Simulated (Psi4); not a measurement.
# Geometry relaxation of SiH3 (part 1 of 4)

SiH3, multiplicity 2, computed with B3LYP/def2-SVP, UKS, dispersion D3(BJ) (Psi4 1.11).

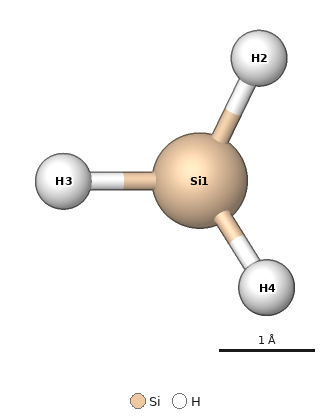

**Figure 1.** The structure as given in the input (ball-and-stick view, seen on its broad side; atoms are numbered from 1 in the order of the input).

Input (h3si.in):
```
memory 1600 mb

molecule geom {
  0 2
  Si    -0.345100     1.014900    -0.568200
  H     -1.234600     1.517600     0.506100
  H      0.469500     2.116500    -1.124900
  H     -1.146900     0.370000    -1.635500
  symmetry c1
}

set basis def2-SVP
set reference uks
set geom_maxiter 50

E = optimize("b3lyp-d3(bj)")
```

Command:
```bash
psi4 -i h3si.in -o h3si.out -n 1
```

Output:
```
Psi4 1.11 release

gradient() will perform analytic gradient computation.

   => Loading Basis Set <=

    Name: DEF2-SVP
    Role: ORBITAL
    Keyword: BASIS

   => B3LYP-D3(BJ): Empirical Dispersion <=

        s6 =       1.000000
        s8 =       1.988900
        a1 =       0.398100
        a2 =       4.421100

         ---------------------------------------------------------
                                   SCF
                              UKS Reference
                        1 Threads,   1525 MiB Core
         ---------------------------------------------------------

  ==> Geometry <==

    Molecular point group: c1
    Full point group: C1

    Geometry (in Angstrom), charge = 0, multiplicity = 2:

       Center              X                  Y                   Z               Mass
    ------------   -----------------  -----------------  -----------------  -----------------
         SI           0.028501572859    -0.031190155128     0.017870782024    27.976926534650
         H           -0.860998427141     0.471509844872     1.092170782024     1.007825032230
         H            0.843101572859     1.070409844872    -0.538829217976     1.007825032230
         H           -0.773298427141    -0.676090155128    -1.049429217976     1.007825032230

  Running in c1 symmetry.

  Rotational constants: A =      4.70577  B =      4.69501  C =      2.82582 [cm^-1]
  Rotational constants: A = 141075.42168  B = 140752.71844  C =  84715.84771 [MHz]
  Nuclear repulsion =   15.656320880803504

  Charge       = 0
  Multiplicity = 2
  Electrons    = 17
  Nalpha       = 9
  Nbeta        = 8

  ==> Algorithm <==

  SCF Algorithm Type is DF.
  DIIS enabled.
  MOM disabled.
  Fractional occupation disabled.
  Guess Type is SAD.
  Energy threshold   = 1.00e-08
  Density threshold  = 1.00e-08
  Integral threshold = 1.00e-12

  ==> Primary Basis <==

  Basis Set: DEF2-SVP
    Blend: DEF2-SVP
    Number of shells: 17
    Number of basis functions: 33
    Number of Cartesian functions: 34
    Spherical Harmonics?: true
    Max angular momentum: 2

  ==> DFT Potential <==

   => LibXC <=

    Version 7.1.2

   => Composite Functional: B3LYP-D3BJ2B <=

    B3LYP-d3bj2b Hyb-GGA Exchange-Correlation Functional

    Deriv               =              1
    GGA                 =           TRUE
    Meta                =          FALSE

    Exchange Hybrid     =           TRUE
    MP2 Hybrid          =          FALSE

   => Exchange Functionals <=

    0.0800   Slater exchange
    0.7200         Becke 88

   => Exact (HF) Exchange <=

    0.2000               HF

   => Correlation Functionals <=

    0.1900   Vosko, Wilk & Nusair (VWN5_RPA)
    0.8100   Lee, Yang & Parr

   => LibXC Density Thresholds  <==

    XC_HYB_GGA_XC_B3LYP:  1.00E-15

   => Molecular Quadrature <=

    Radial Scheme          =       TREUTLER
    Pruning Scheme         =           NONE
    Nuclear Scheme         =       TREUTLER

    Blocking Scheme        =         OCTREE
    BS radius alpha        =              1
    Pruning alpha          =              1
    Radial Points          =             75
    Spherical Points       =            302
    Total Points           =          87316
    Total Blocks           =            708
    Max Points             =            256
    Max Functions          =             33
    Weights Tolerance      =       1.00E-15

   => Loading Basis Set <=

    Name: (DEF2-SVP AUX)
    Role: JKFIT
    Keyword: DF_BASIS_SCF

  ==> Integral Setup <==

  DFHelper Memory: AOs need 0.002 GiB; user supplied 1.038 GiB.
  SCF_SUBTYPE=INCORE selected. In-core MEM_DF algorithm will be used.
  Using in-core AOs.

  ==> MemDFJK: Density-Fitted J/K Matrices <==

    J tasked:                   Yes
    K tasked:                   Yes
    wK tasked:                   No
    Memory [MiB]:              1062
    Algorithm:                 Core
    Schwarz Cutoff:           1E-12
    Mask sparsity (%):       0.0000
    Fitting Condition:        1E-10

   => Auxiliary Basis Set <=

  Basis Set: (DEF2-SVP AUX)
    Blend: DEF2-UNIVERSAL-JKFIT
    Number of shells: 56
    Number of basis functions: 182
    Number of Cartesian functions: 215
    Spherical Harmonics?: true
    Max angular momentum: 4

  Cached 100.0% of DFT collocation blocks in 0.080 [GiB].

  Minimum eigenvalue in the overlap matrix is 2.0585531138E-02.
  Reciprocal condition number of the overlap matrix is 5.3500574090E-03.
    Using symmetric orthogonalization.

  ==> Pre-Iterations <==

  SCF Guess: Superposition of Atomic Densities via on-the-fly atomic UHF (no occupation information).

   -------------------------
    Irrep   Nso     Nmo
   -------------------------
     A         33      33
   -------------------------
    Total      33      33
   -------------------------

  ==> Iterations <==

                           Total Energy        Delta E     RMS |[F,P]|

   @DF-UKS iter SAD:  -290.81500481778164   -2.90815e+02   0.00000e+00
   @DF-UKS iter   1:  -291.13640779085267   -3.21403e-01   4.95600e-03 DIIS/ADIIS
   @DF-UKS iter   2:  -291.15549200579238   -1.90842e-02   2.52429e-03 DIIS/ADIIS
   @DF-UKS iter   3:  -291.16090406824111   -5.41206e-03   2.17985e-04 DIIS/ADIIS
   @DF-UKS iter   4:  -291.16094835268120   -4.42844e-05   5.48235e-05 DIIS
   @DF-UKS iter   5:  -291.16095132059331   -2.96791e-06   1.08307e-05 DIIS
   @DF-UKS iter   6:  -291.16095148332914   -1.62736e-07   1.67648e-06 DIIS
   @DF-UKS iter   7:  -291.16095148980838   -6.47924e-09   2.81180e-07 DIIS
   @DF-UKS iter   8:  -291.16095149000040   -1.92017e-10   5.40583e-08 DIIS
   @DF-UKS iter   9:  -291.16095149000643   -6.02540e-12   2.05579e-08 DIIS
   @DF-UKS iter  10:  -291.16095149000705   -6.25278e-13   4.48237e-09 DIIS
  Energy and wave function converged.

  ==> Post-Iterations <==

   Electrons on quadrature grid:
      Nalpha   =    9.0000010932 ; deviation = 1.093e-06
      Nbeta    =    8.0000009146 ; deviation = 9.146e-07
      Ntotal   =   17.0000020079 ; deviation = 2.008e-06

   @Spin Contamination Metric:   1.452566342E-03
   @S^2 Expected:                7.500000000E-01
   @S^2 Observed:                7.514525663E-01
   @S   Expected:                5.000000000E-01
   @S   Observed:                5.000000000E-01

    Orbital Energies [Eh]
    ---------------------

    Alpha Occupied:

       1A    -66.118015     2A     -5.290713     3A     -3.656267
       4A     -3.650451     5A     -3.650437     6A     -0.541743
       7A     -0.360644     8A     -0.359723     9A     -0.224844

    Alpha Virtual:

      10A      0.045047    11A      0.045990    12A      0.067152
      13A      0.163853    14A      0.302750    15A      0.303319
      16A      0.361643    17A      0.413449    18A      0.413616
      19A      0.512863    20A      0.513639    21A      0.519630
      22A      0.625205    23A      0.887843    24A      0.888854
      25A      1.362390    26A      1.470694    27A      1.471658
      28A      1.612843    29A      1.715731    30A      1.716372
      31A      1.955299    32A      2.172836    33A      2.176024

    Beta Occupied:

       1A    -66.114578     2A     -5.286535     3A     -3.647942
       4A     -3.647929     5A     -3.646009     6A     -0.521168
       7A     -0.353975     8A     -0.353079

    Beta Virtual:

       9A     -0.106742    10A      0.060849    11A      0.061842
      12A      0.078860    13A      0.178284    14A      0.305216
      15A      0.305779    16A      0.403871    17A      0.441566
      18A      0.441847    19A      0.527803    20A      0.528622
      21A      0.544463    22A      0.650081    23A      0.899000
      24A      0.900002    25A      1.365119    26A      1.478887
      27A      1.479919    28A      1.619825    29A      1.721897
      30A      1.722553    31A      1.961110    32A      2.180145
      33A      2.183351

    Final Occupation by Irrep:
              A
    DOCC [     8 ]
    SOCC [     1 ]
    NA   [     9 ]
    NB   [     8 ]

  @DF-UKS Final Energy:  -291.16095149000705

   => Energetics <=

    Nuclear Repulsion Energy =             15.6563208808035039
    One-Electron Energy =                -433.5704918516711359
    Two-Electron Energy =                 144.4787872934981863
    DFT Exchange-Correlation Energy =     -17.7230351459390505
    Empirical Dispersion Energy =          -0.0025326666985682
    VV10 Nonlocal Energy =                  0.0000000000000000
    Total Energy =                       -291.1609514900071076

  UHF NO Occupations:
  HONO-2 :    7  A 1.9999173
  HONO-1 :    8  A 1.9994373
  HONO-0 :    9  A 1.0000000
  LUNO+0 :   10  A 0.0005627
  LUNO+1 :   11  A 0.0000827
  LUNO+2 :   12  A 0.0000809
  LUNO+3 :   13  A 0.0000001

Computation Completed

Properties will be evaluated at   0.000000,   0.000000,   0.000000 [a0]

Properties computed using the SCF density matrix

 Multipole Moments:

 ------------------------------------------------------------------------------------
     Multipole            Electronic (a.u.)      Nuclear  (a.u.)        Total (a.u.)
 ------------------------------------------------------------------------------------

 L = 1.  Multiply by 2.5417464519 to convert [e a0] to [Debye]
 Dipole X            :          0.7691597           -0.7411001            0.0280597
 Dipole Y            :         -0.8360984            0.8110088           -0.0250896
 Dipole Z            :          0.4791537           -0.4646774            0.0144762
 Magnitude           :                                                    0.0403286

 ------------------------------------------------------------------------------------

	total time  =          4 seconds =       0.07 minutes

         ------------------------------------------------------------
                                   SCF GRAD
         ------------------------------------------------------------

  ==> Geometry <==

    Molecular point group: c1
    Full point group: C1

    Geometry (in Angstrom), charge = 0, multiplicity = 2:

       Center              X                  Y                   Z               Mass
    ------------   -----------------  -----------------  -----------------  -----------------
         SI           0.028501572859    -0.031190155128     0.017870782024    27.976926534650
         H           -0.860998427141     0.471509844872     1.092170782024     1.007825032230
         H            0.843101572859     1.070409844872    -0.538829217976     1.007825032230
         H           -0.773298427141    -0.676090155128    -1.049429217976     1.007825032230

  Nuclear repulsion =   15.656320880803504

  ==> Basis Set <==

  Basis Set: DEF2-SVP
    Blend: DEF2-SVP
    Number of shells: 17
    Number of basis functions: 33
    Number of Cartesian functions: 34
    Spherical Harmonics?: true
    Max angular momentum: 2

  ==> DFJKGrad: Density-Fitted SCF Gradients <==

    Gradient:                    1
    J tasked:                  Yes
    K tasked:                  Yes
    wK tasked:                  No
    Integrals threads:           1
    Memory [MiB]:             1144
    Schwarz Cutoff:          1E-12
    Fitting Condition:       1E-10

   => Auxiliary Basis Set <=

  Basis Set: (DEF2-SVP AUX)
    Blend: DEF2-UNIVERSAL-JKFIT
    Number of shells: 56
    Number of basis functions: 182
    Number of Cartesian functions: 215
    Spherical Harmonics?: true
    Max angular momentum: 4

   => Molecular Quadrature <=

    Radial Scheme          =       TREUTLER
    Pruning Scheme         =           NONE
    Nuclear Scheme         =       TREUTLER

    Blocking Scheme        =         OCTREE
    BS radius alpha        =              1
    Pruning alpha          =              1
    Radial Points          =             75
    Spherical Points       =            302
    Total Points           =          87316
    Total Blocks           =            708
    Max Points             =            256
    Max Functions          =             33
    Weights Tolerance      =       1.00E-15

  -Total Gradient:
     Atom            X                  Y                   Z
    ------   -----------------  -----------------  -----------------
       1        0.000198112038     0.001935520942    -0.001054085087
       2        0.001806692994    -0.000902585765    -0.003484038437
       3       -0.003556652868    -0.003492044533     0.001735451200
       4        0.001553940364     0.002456750373     0.002806161202

	total time  =          0 seconds =       0.00 minutes

    			-----------------------------------------

    			 OPTKING 3.0: for geometry optimizations

    			        with contributions from

    			-----------------------------------------

	                            ===> Fragment 1 <==

	 Z (Atomic Numbers)          Masses                          Geom
	      14.000000            27.976927          0.05386017 -0.05894085  0.03377088
	       1.000000             1.007825         -1.62705122  0.89102447  2.06390366
	       1.000000             1.007825          1.59323107  2.02278145 -1.01823965
	       1.000000             1.007825         -1.46132224 -1.27762523 -1.98313381

	 - Coordinate -           - BOHR/RAD -       - ANG/DEG -
	 R(1,2)           =         2.801667           1.482578
	 R(1,3)           =         2.794630           1.478854
	 R(1,4)           =         2.801584           1.482534
	 B(2,1,3)         =         1.929095         110.529002
	 B(2,1,4)         =         1.922691         110.162071
	 B(3,1,4)         =         1.929363         110.544341
	 O(2,1,3,4)       =         0.914334          52.387479
	 O(3,1,2,4)       =        -0.911132         -52.204026
	 O(4,1,2,3)       =         0.914204          52.380021

	        --- Internal Coordinate Step in ANG or DEG, aJ/ANG or AJ/DEG ---
	-------------------------------------------------------------------------------
	           Coordinate      Previous         Force          Change          New
	           ----------      --------        ------          ------        ------
	               R(1,2)       1.48258        0.03225        0.01171       1.49429
	               R(1,3)       1.47885        0.04295        0.01544       1.49430
	               R(1,4)       1.48253        0.03237        0.01175       1.49428
	             B(2,1,3)     110.52900        0.00001        0.32035     110.84936
	             B(2,1,4)     110.16207        0.00005        0.52812     110.69019
	             B(3,1,4)     110.54434        0.00001        0.31035     110.85469
	           O(2,1,3,4)      52.38748       -0.00007       -1.06421      51.32327
	           O(3,1,2,4)     -52.20403        0.00005        0.95860     -51.24543
	           O(4,1,2,3)      52.38002       -0.00007       -1.05929      51.32073
	-------------------------------------------------------------------------------

	                                 ==> Convergence Check <==

	Measures of convergence in internal coordinates in au.

	Criteria marked as inactive (o), active & met (*), and active & unmet ( ).

	----------------------------------------------------------------------------------------------~
	   Step    Total Energy     Delta E     Max Force     RMS Force      Max Disp      RMS Disp   ~
	----------------------------------------------------------------------------------------------~
	  Convergence Criteria     1.00e-06 *    3.00e-04 *             o    1.20e-03 *             o~
	----------------------------------------------------------------------------------------------~
	     1    -291.16095149   -2.91e+02      5.21e-03      2.60e-03 o    2.92e-02      1.81e-02 o  ~
	----------------------------------------------------------------------------------------------

Next Geometry in Ang
	Fragment 1 (Ang)

	   Si   0.0243048245  -0.0291960577   0.0166805701
	    H  -0.8661157597   0.4727522546   1.1066802658
	    H   0.8565128205   1.0786713026  -0.5427663346
	    H  -0.7773955939  -0.6875881201  -1.0588113732

    Structure for next step:
    Molecular point group: c1
    Full point group: C1

    Geometry (in Angstrom), charge = 0, multiplicity = 2:

    SI           0.027955826636    -0.030930842191     0.017716006559
    H           -0.862464757581     0.471017470148     1.107715702330
    H            0.860163822614     1.076936518128    -0.541730898120
    H           -0.773744591778    -0.689322904548    -1.057775936740

gradient() will perform analytic gradient computation.

  ==> Geometry <==

    Molecular point group: c1
    Full point group: C1

    Geometry (in Angstrom), charge = 0, multiplicity = 2:
```

The Psi4 run behind this (4 atoms in its input) took 14 s of wall time on one thread of Intel Xeon Platinum 8375C (Ice Lake). The host was shared with other jobs, which can slow a run.
